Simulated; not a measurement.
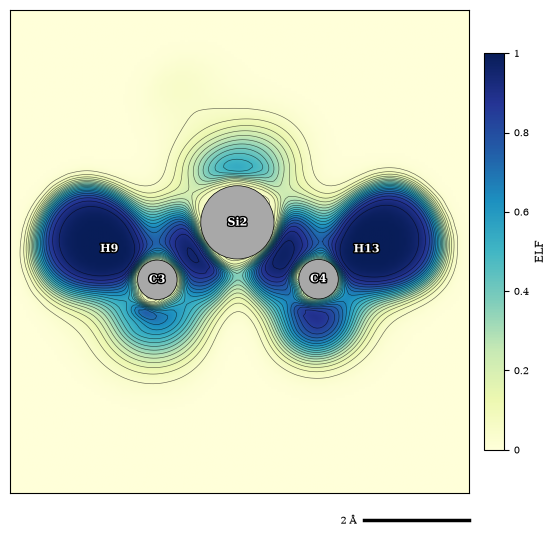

*C₂H₉BOSi. Electron localisation function on the plane of atoms Si2, C3 and H9. Grey discs cover the atomic cores.*

Geometry: PBE0-D4/def2-TZVP.

Method: RKS PBE0-D4/def2-TZVPP.

| atom | x (Å) | y (Å) | z (Å) |
| --- | --- | --- | --- |
| B | -1.3582 | -0.2164 | 1.4419 |
| Si | -0.3987 | -0.4711 | -0.3105 |
| C | 1.2230 | -1.3639 | 0.0289 |
| C | -0.0327 | 1.2118 | -1.1077 |
| O | 0.6381 | 2.0721 | -0.1898 |
| H | -1.4290 | 0.8419 | 2.0048 |
| H | -1.8699 | -1.1396 | 2.0063 |
| H | -1.2400 | -1.2897 | -1.2388 |
| H | 1.0658 | -2.3012 | 0.5659 |
| H | 1.7280 | -1.5901 | -0.9135 |
| H | 1.8847 | -0.7295 | 0.6227 |
| H | 0.6440 | 1.0877 | -1.9582 |
| H | -0.9433 | 1.6816 | -1.5054 |
| H | 0.0752 | 2.1775 | 0.5823 |

### Interpret the plot.

- Atoms in the plane: Si, C and H.
- C–Si (1.88 Å): the ELF peaks at about 0.95 between the atoms; a covalent bond.
- C–H (1.09 Å): the ELF climbs to about 1 towards the hydrogen, as it does in any bond to H: an ordinary covalent bond to hydrogen.

Time and hardware: the PBE0-D4/def2-TZVPP single point behind this (14 atoms in its input) needed 2.5 s of wall time on 4 threads of AMD EPYC 9B14. Command: `dft run in.yaml --threads 4 --pin off --events-out ev --progress --plain --max-ram 10444MiB`. The host was shared, and the program was a development build.
